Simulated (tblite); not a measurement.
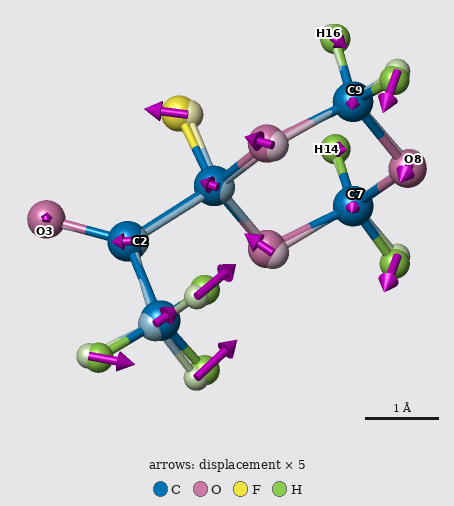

A relaxation of C5H7FO4. The starting structure is drawn faded, the final one solid; purple arrows show the displacements, 5 times their true length. The two geometries are superimposed by the best rigid fit.

Style: ball-and-stick. Shown from a free direction.

Theory: GFN2-xTB geometry optimisation, gas phase in tblite. 

Question: Atoms of which element are displaced furthest, and by how much?

Answer: Hydrogen: up to 0.17 Å, against 0.12 Å for fluorine.

Question: What did the optimiser do to the structure, and how much energy did it gain?

Answer: The atom that moves furthest after the best rigid fit is an H atom (0.17 Å). Largest moves by element: H 0.17 Å, F 0.12 Å, O 0.10 Å, C 0.09 Å. Among the contacts that change: C–O 1.246 → 1.194 Å, C–O 1.424 → 1.378 Å, C–C 1.537 → 1.558 Å, C–C 1.510 → 1.490 Å. Among the angles between lasting bonds that change: C–C–O 119.8° → 126.9°, C–C–C 116.7° → 112.0°, H–C–H 106.8° → 111.0°. After 38 geometry steps the energy has fallen by 5.85 kcal/mol. Cost: 0.78 s on 1 thread of AMD EPYC, on a shared host.
